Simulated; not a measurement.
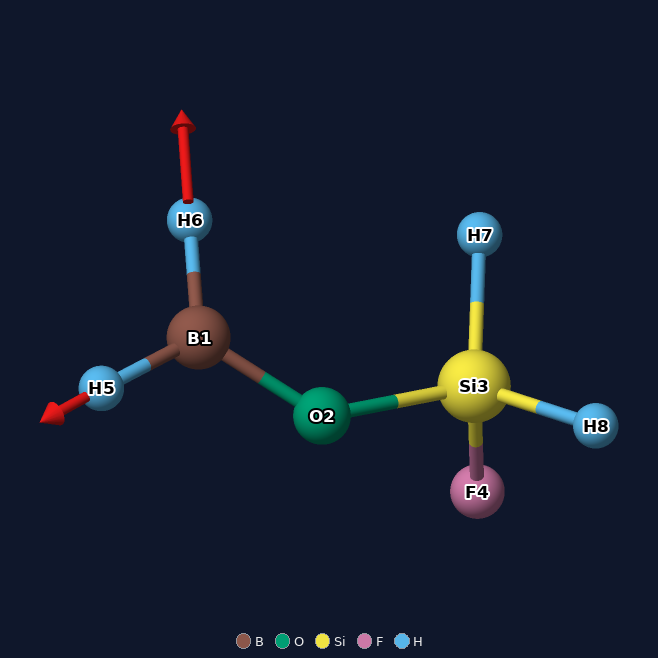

The arrows show one normal mode. Harmonic vibrations computed with RKS PBE0-D4/def2-TZVP at a stationary point of the same level.

### What kind of motion is it?

Mostly in-phase stretching of 2 B–H bonds.

### At what wavenumber does it lie?

2547 cm⁻¹; it is mode 17 of 18 counted from the lowest.

Run time: the PBE0-D4/def2-TZVP vibrational analysis behind this (8 atoms in its input) took 83 s (wall time) on 2 threads of Arm Neoverse V1. The host was shared with other jobs. The program was a development build.
